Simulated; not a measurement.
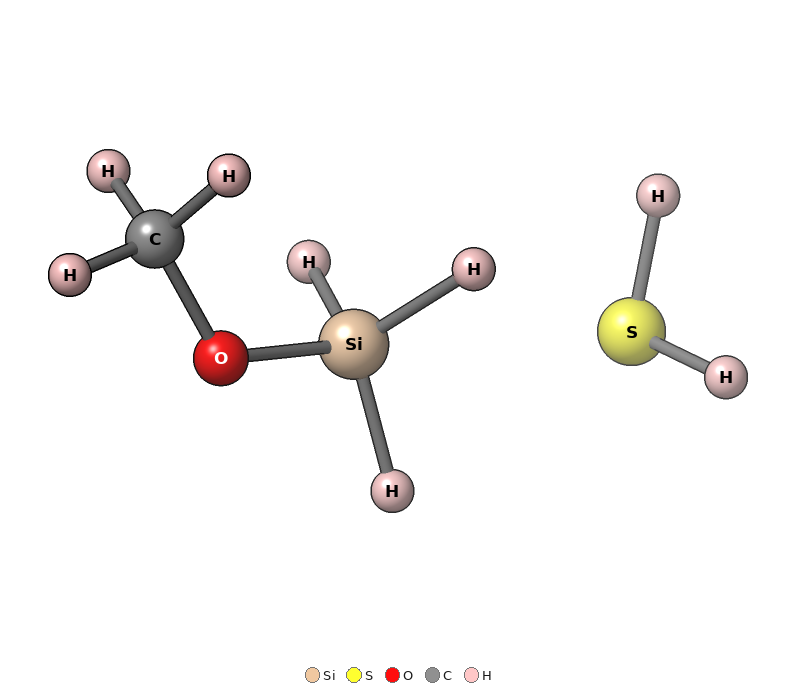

Atoms fade into the background with distance from the viewer. Computed geometry: PBE0-D4/def2-TZVP optimisation.

**List the symmetry elements and name the point group.**

It has no symmetry element but the identity, so the point group is C1. The group has 1 operation. The geometry is chiral, and symmetry allows a dipole moment.

A run of the PBE0-D4/def2-TZVP calculation behind this (12 atoms in its input) took 89 s of wall time on 4 threads of Arm Neoverse V1. The host was shared with other jobs. The program was a development build.
